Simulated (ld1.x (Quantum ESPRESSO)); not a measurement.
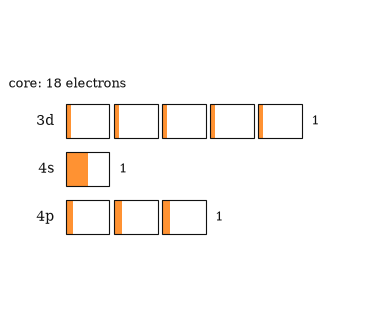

The valence shells of the reference configuration: a box for each of the 2l + 1 orbitals, shaded by the share of the shell that is filled, with the electron count at the right.

**Run report: Sc, pseudopotential generation (part 1 of 2)**

- system: scandium (Sc, Z = 21), core [Ar], reference valence 3d1 4s1 4p1, valence charge 3.
- method: TM potential, revPBE, scalar-relativistic, made with ld1.x (Quantum ESPRESSO) 7.5

## Input file
```
 &input
   title='Sc', zed=21., rel=1, dft='REVPBE', iswitch=3,
   config='[Ar] 3d1 4s1 4p1',
   nld=3, rlderiv=3.75, eminld=-2.0, emaxld=5.0, deld=0.02
 /
 &inputp
   pseudotype=2, tm=.true., lloc=2,
   nlcc=.true., rcore=0.95,
   file_pseudopw='Sc.UPF', file_wfcaegen='ae.wfc', file_wfcncgen='nc.wfc', file_beta='beta', file_chi='chi'
 /
3
4S  1  0   1.00   0.00  3.45  3.45  0.0
4P  2  1   1.00   0.00  3.35  3.35  0.0
3D  3  2   1.00   0.00  1.45  1.45  0.0
 &test
   configts(1)='3d1 4s1 4p1'
 /
```

## Input of the test run
```
 &input
   title='Sc', zed=21., rel=1, dft='REVPBE', iswitch=2,
   config='[Ar] 3d1 4s1 4p1'
 /
 &test
   file_pseudo='Sc.UPF', nconf=8,
   configts(1)='3d1 4s1 4p1',
   configts(2)='3d1 4s2 4p0',
   configts(3)='3d1 4s1 4p0',
   configts(4)='3d1 4s0 4p0',
   configts(5)='3d1 4s0 4p1',
   configts(6)='3d1.5 4s1.5 4p0',
   configts(7)='3d1 4s0 4p2',
   configts(8)='3d1 4s1.5 4p0'
 /
```

Launched with:
```bash
ld1.x < Sc.in > Sc.out
```

## Log
```
     Program LD1 v.7.5
     --------------------------- All-electron run ----------------------------

     Sc
     scalar relativistic calculation

     atomic number is 21.00
     dft =REVPBE   lsd =0 sic =0 latt =0  beta=0.20 tr2=1.0E-14
     Exchange-correlation= REVPBE
                           (   1   4   4   4   0   0   0)
     mesh =1173 r(mesh) = 100.03074 a.u. xmin = -7.00 dx = 0.01250
     1 Ry =  13.60569312 eV, c = 137.03599908

     n l     nl                  e(Ry)          e(Ha)          e(eV)
     1 0     1S 1( 2.00)      -323.3305      -161.6653     -4399.1361
     2 0     2S 1( 2.00)       -34.9654       -17.4827      -475.7285
     2 1     2P 1( 6.00)       -28.6278       -14.3139      -389.5008
     3 0     3S 1( 2.00)        -4.1450        -2.0725       -56.3951
     3 1     3P 1( 6.00)        -2.5672        -1.2836       -34.9285
     3 2     3D 1( 1.00)        -0.3168        -0.1584        -4.3097
     4 0     4S 1( 1.00)        -0.3543        -0.1772        -4.8210
     4 1     4P 1( 1.00)        -0.1483        -0.0742        -2.0184

     final scf error:  1.3E-15 reached in  24 iterations

     Etot =   -1528.160538 Ry,    -764.080269 Ha,  -20791.683316 eV

     Ekin =    1539.775066 Ry,     769.887533 Ha,   20949.707029 eV
     Encl =   -3627.973065 Ry,   -1813.986532 Ha,  -49361.088180 eV
     Eh   =     637.971688 Ry,     318.985844 Ha,    8680.047013 eV
     Exc  =     -77.934227 Ry,     -38.967114 Ha,   -1060.349178 eV

     normalization and overlap integrals

     s(1S/1S) =  1.000000  <r> =   0.0730  <r2> =    0.0072  r(max) =   0.0476
     s(2S/2S) =  1.000000  <r> =   0.3433  <r2> =    0.1395  r(max) =   0.2845
     s(2P/2P) =  1.000000  <r> =   0.3076  <r2> =    0.1169  r(max) =   0.2329
     s(3S/3S) =  1.000000  <r> =   1.0743  <r2> =    1.3308  r(max) =   0.9328
     s(3P/3P) =  1.000000  <r> =   1.1665  <r2> =    1.6026  r(max) =   0.9685
     s(3D/3D) =  1.000000  <r> =   1.7918  <r2> =    4.3637  r(max) =   1.0974
     s(4S/4S) =  1.000000  <r> =   3.6731  <r2> =   15.4707  r(max) =   3.0971
     s(4P/4P) =  1.000000  <r> =   4.8691  <r2> =   27.6279  r(max) =   3.9768

     ------------------------ End of All-electron run ------------------------

     --------------------- Generating NC pseudopotential ---------------------

      Generating local pot.: lloc=2, matching radius rcloc =   1.4500

      Computing core charge for nlcc:

       r > 0.96 : true rho core
       r < 0.96 : rho core = a sin(br)/r    a=  10.05  b=   2.17

      Integrated core pseudo-charge :   9.07

      Wfc   4S  rcut= 3.423  Using Troullier-Martins method

      Wfc   4P  rcut= 3.338  Using Troullier-Martins method

     ------------------- End of pseudopotential generation -------------------

     --------------------------- All-electron run ----------------------------

     Sc
     scalar relativistic calculation

     atomic number is 21.00
     dft =REVPBE   lsd =0 sic =0 latt =0  beta=0.20 tr2=1.0E-14
     Exchange-correlation= REVPBE
                           (   1   4   4   4   0   0   0)
     mesh =1173 r(mesh) = 100.03074 a.u. xmin = -7.00 dx = 0.01250
     1 Ry =  13.60569312 eV, c = 137.03599908

     n l     nl                  e(Ry)          e(Ha)          e(eV)
     1 0     1S 1( 2.00)      -323.3305      -161.6653     -4399.1361
     2 0     2S 1( 2.00)       -34.9654       -17.4827      -475.7285
     2 1     2P 1( 6.00)       -28.6278       -14.3139      -389.5008
     3 0     3S 1( 2.00)        -4.1450        -2.0725       -56.3951
     3 1     3P 1( 6.00)        -2.5672        -1.2836       -34.9285
     3 2     3D 1( 1.00)        -0.3168        -0.1584        -4.3097
     4 0     4S 1( 1.00)        -0.3543        -0.1772        -4.8210
     4 1     4P 1( 1.00)        -0.1483        -0.0742        -2.0184

     final scf error:  1.3E-15 reached in  24 iterations

     Etot =   -1528.160538 Ry,    -764.080269 Ha,  -20791.683316 eV

     Ekin =    1539.775066 Ry,     769.887533 Ha,   20949.707029 eV
     Encl =   -3627.973065 Ry,   -1813.986532 Ha,  -49361.088180 eV
     Eh   =     637.971688 Ry,     318.985844 Ha,    8680.047013 eV
     Exc  =     -77.934227 Ry,     -38.967114 Ha,   -1060.349178 eV

     normalization and overlap integrals

     s(1S/1S) =  1.000000  <r> =   0.0730  <r2> =    0.0072  r(max) =   0.0476
     s(2S/2S) =  1.000000  <r> =   0.3433  <r2> =    0.1395  r(max) =   0.2845
     s(2P/2P) =  1.000000  <r> =   0.3076  <r2> =    0.1169  r(max) =   0.2329
     s(3S/3S) =  1.000000  <r> =   1.0743  <r2> =    1.3308  r(max) =   0.9328
     s(3P/3P) =  1.000000  <r> =   1.1665  <r2> =    1.6026  r(max) =   0.9685
     s(3D/3D) =  1.000000  <r> =   1.7918  <r2> =    4.3637  r(max) =   1.0974
     s(4S/4S) =  1.000000  <r> =   3.6731  <r2> =   15.4707  r(max) =   3.0971
     s(4P/4P) =  1.000000  <r> =   4.8691  <r2> =   27.6279  r(max) =   3.9768

     ------------------------ End of All-electron run ------------------------

     Computing logarithmic derivative in   3.75935
     Computing logarithmic derivative in   3.75935
     Computing the partial wave expansion
     R is outside the sphere for l=    0 j= 0.00
     R is outside the sphere for l=    1 j= 0.00
       no projector for channel:   2

     ---------------------- Testing the pseudopotential ----------------------

     Sc
     scalar relativistic calculation

     atomic number is 21.00   valence charge is  3.00
     dft =REVPBE   lsd =0 sic =0 latt =0  beta=0.20 tr2=1.0E-14
     mesh =1173 r(mesh) = 100.03074 xmin = -7.00 dx = 0.01250

     n l     nl             e AE (Ry)        e PS (Ry)    De AE-PS (Ry)
     3 2     3D   1( 1.00)       -0.31676       -0.31675       -0.00000
     1 0     4S   1( 1.00)       -0.35434       -0.35434        0.00000
     2 1     4P   1( 1.00)       -0.14835       -0.14835       -0.00000

     eps = 5.5E-15  iter = 14

     Etot =   -1528.160538 Ry,    -764.080269 Ha,  -20791.683316 eV
     Etotps =   -15.379946 Ry,      -7.689973 Ha,    -209.254826 eV

     Ekin =       5.896769 Ry,       2.948385 Ha,      80.229633 eV
     Encl =     -10.068283 Ry,      -5.034141 Ha,    -136.985966 eV
     Ehrt =       2.435979 Ry,       1.217990 Ha,      33.143184 eV
     Ecxc =     -14.085919 Ry,      -7.042960 Ha,    -191.648692 eV
     (Ecc =     -12.281869 Ry,      -6.140934 Ha,    -167.103336 eV)
     Epseu=       0.441507 Ry,       0.220754 Ha,       6.007015 eV

     ---------------------- End of pseudopotential test ----------------------
```

## Output of the test run (extracts)
```
     ---------------------- Testing the pseudopotential ----------------------

     Sc
     scalar relativistic calculation

     atomic number is 21.00   valence charge is  3.00
     dft =REVPBE   lsd =0 sic =0 latt =0  beta=0.20 tr2=1.0E-14
     mesh =1173 r(mesh) = 100.03074 xmin = -7.00 dx = 0.01250

     n l     nl             e AE (Ry)        e PS (Ry)    De AE-PS (Ry)
     3 2     3D   1( 1.00)       -0.31676       -0.31675       -0.00000
     1 0     4S   1( 1.00)       -0.35434       -0.35434        0.00000
     2 1     4P   1( 1.00)       -0.14835       -0.14835       -0.00000

     eps = 5.8E-15  iter = 14

     Etot =   -1528.160538 Ry,    -764.080269 Ha,  -20791.683316 eV
     Etotps =   -15.379946 Ry,      -7.689973 Ha,    -209.254826 eV

     Ekin =       5.896769 Ry,       2.948385 Ha,      80.229634 eV
     Encl =     -10.068283 Ry,      -5.034141 Ha,    -136.985966 eV
     Ehrt =       2.435979 Ry,       1.217990 Ha,      33.143184 eV
     Ecxc =     -14.085919 Ry,      -7.042960 Ha,    -191.648692 eV
     (Ecc =     -12.281869 Ry,      -6.140934 Ha,    -167.103336 eV)
     Epseu=       0.441507 Ry,       0.220754 Ha,       6.007015 eV

     ---------------------- End of pseudopotential test ----------------------

     ---------------------- Testing the pseudopotential ----------------------

     Sc
     scalar relativistic calculation

     atomic number is 21.00   valence charge is  3.00
     dft =REVPBE   lsd =0 sic =0 latt =0  beta=0.20 tr2=1.0E-14
     mesh =1173 r(mesh) = 100.03074 xmin = -7.00 dx = 0.01250

     n l     nl             e AE (Ry)        e PS (Ry)    De AE-PS (Ry)
     3 2     3D   1( 1.00)       -0.23421       -0.23330       -0.00091
     1 0     4S   1( 2.00)       -0.30498       -0.30503        0.00005
     2 1     4P   1( 0.00)       -0.10752       -0.10804        0.00053

     eps = 3.2E-15  iter = 12

     Etot =   -1528.362569 Ry,    -764.181284 Ha,  -20794.432092 eV
     Etotps =   -15.581716 Ry,      -7.790858 Ha,    -212.000042 eV
     dEtot_ae =      -0.202031 Ry
     dEtot_ps =      -0.201770 Ry,   Delta E=      -0.000262 Ry

     Ekin =       5.608640 Ry,       2.804320 Ha,      76.309440 eV
     Encl =     -10.287696 Ry,      -5.143848 Ha,    -139.971232 eV
     Ehrt =       2.633695 Ry,       1.316848 Ha,      35.833252 eV
     Ecxc =     -14.152706 Ry,      -7.076353 Ha,    -192.557370 eV
     (Ecc =     -12.281869 Ry,      -6.140934 Ha,    -167.103336 eV)
     Epseu=       0.616350 Ry,       0.308175 Ha,       8.385868 eV

     ---------------------- End of pseudopotential test ----------------------

     ---------------------- Testing the pseudopotential ----------------------

     Sc
     scalar relativistic calculation

     atomic number is 21.00   valence charge is  3.00
     dft =REVPBE   lsd =0 sic =0 latt =0  beta=0.20 tr2=1.0E-14
     mesh =1173 r(mesh) = 100.03074 xmin = -7.00 dx = 0.01250

     n l     nl             e AE (Ry)        e PS (Ry)    De AE-PS (Ry)
     3 2     3D   1( 1.00)       -0.72683       -0.72028       -0.00655  !
     1 0     4S   1( 1.00)       -0.70729       -0.70711       -0.00018
     2 1     4P   1( 0.00)       -0.46022       -0.46069        0.00047

     eps = 4.3E-15  iter =  9

     Etot =   -1527.860284 Ry,    -763.930142 Ha,  -20787.598161 eV
     Etotps =   -15.079515 Ry,      -7.539758 Ha,    -205.167260 eV
     dEtot_ae =       0.300253 Ry
     dEtot_ps =       0.300431 Ry,   Delta E=      -0.000177 Ry

     Ekin =       5.870914 Ry,       2.935457 Ha,      79.877850 eV
     Encl =      -8.960635 Ry,      -4.480317 Ha,    -121.915644 eV
     Ehrt =       1.450085 Ry,       0.725043 Ha,      19.729415 eV
     Ecxc =     -13.876981 Ry,      -6.938490 Ha,    -188.805945 eV
     (Ecc =     -12.281869 Ry,      -6.140934 Ha,    -167.103336 eV)
     Epseu=       0.437101 Ry,       0.218551 Ha,       5.947063 eV

     ---------------------- End of pseudopotential test ----------------------

     ---------------------- Testing the pseudopotential ----------------------

     Sc
     scalar relativistic calculation

     atomic number is 21.00   valence charge is  3.00
     dft =REVPBE   lsd =0 sic =0 latt =0  beta=0.20 tr2=1.0E-14
     mesh =1173 r(mesh) = 100.03074 xmin = -7.00 dx = 0.01250

     n l     nl             e AE (Ry)        e PS (Ry)    De AE-PS (Ry)
     3 2     3D   1( 1.00)       -1.31048       -1.30659       -0.00389
     1 0     4S   1( 0.00)       -1.16651       -1.17060        0.00409
     2 1     4P   1( 0.00)       -0.86885       -0.96298        0.09413  !

     eps = 5.2E-16  iter =  7

     Etot =   -1526.931285 Ry,    -763.465643 Ha,  -20774.958485 eV
     Etotps =   -14.149325 Ry,      -7.074663 Ha,    -192.511379 eV
     dEtot_ae =       1.229252 Ry
     dEtot_ps =       1.230621 Ry,   Delta E=      -0.001368 Ry

     Ekin =       6.088416 Ry,       3.044208 Ha,      82.837120 eV
     Encl =      -7.246626 Ry,      -3.623313 Ha,     -98.595367 eV
     Ehrt =       0.581455 Ry,       0.290728 Ha,       7.911100 eV
     Ecxc =     -13.572571 Ry,      -6.786285 Ha,    -184.664232 eV
     (Ecc =     -12.281869 Ry,      -6.140934 Ha,    -167.103336 eV)

     ---------------------- End of pseudopotential test ----------------------

     ---------------------- Testing the pseudopotential ----------------------

     Sc
     scalar relativistic calculation

     atomic number is 21.00   valence charge is  3.00
     dft =REVPBE   lsd =0 sic =0 latt =0  beta=0.20 tr2=1.0E-14
     mesh =1173 r(mesh) = 100.03074 xmin = -7.00 dx = 0.01250

     n l     nl             e AE (Ry)        e PS (Ry)    De AE-PS (Ry)
     3 2     3D   1( 1.00)       -0.80401       -0.80338       -0.00063
     1 0     4S   1( 0.00)       -0.75310       -0.75399        0.00089
     2 1     4P   1( 1.00)       -0.50396       -0.50393       -0.00003

     eps = 6.1E-15  iter = 11

     Etot =   -1527.611753 Ry,    -763.805876 Ha,  -20784.216718 eV
     Etotps =   -14.830899 Ry,      -7.415449 Ha,    -201.784659 eV
     dEtot_ae =       0.548785 Ry
     dEtot_ps =       0.549047 Ry,   Delta E=      -0.000262 Ry

     Ekin =       6.168172 Ry,       3.084086 Ha,      83.922258 eV
     Encl =      -8.681854 Ry,      -4.340927 Ha,    -118.122647 eV
     Ehrt =       1.313890 Ry,       0.656945 Ha,      17.876385 eV
     Ecxc =     -13.803264 Ry,      -6.901632 Ha,    -187.802975 eV
     (Ecc =     -12.281869 Ry,      -6.140934 Ha,    -167.103336 eV)
     Epseu=       0.172157 Ry,       0.086079 Ha,       2.342320 eV

     ---------------------- End of pseudopotential test ----------------------
```

(Continued in part 2.) Outcome of the run: generated, with a ghost state.

Run time: the run behind this took 1 s on one thread (processor not recorded).
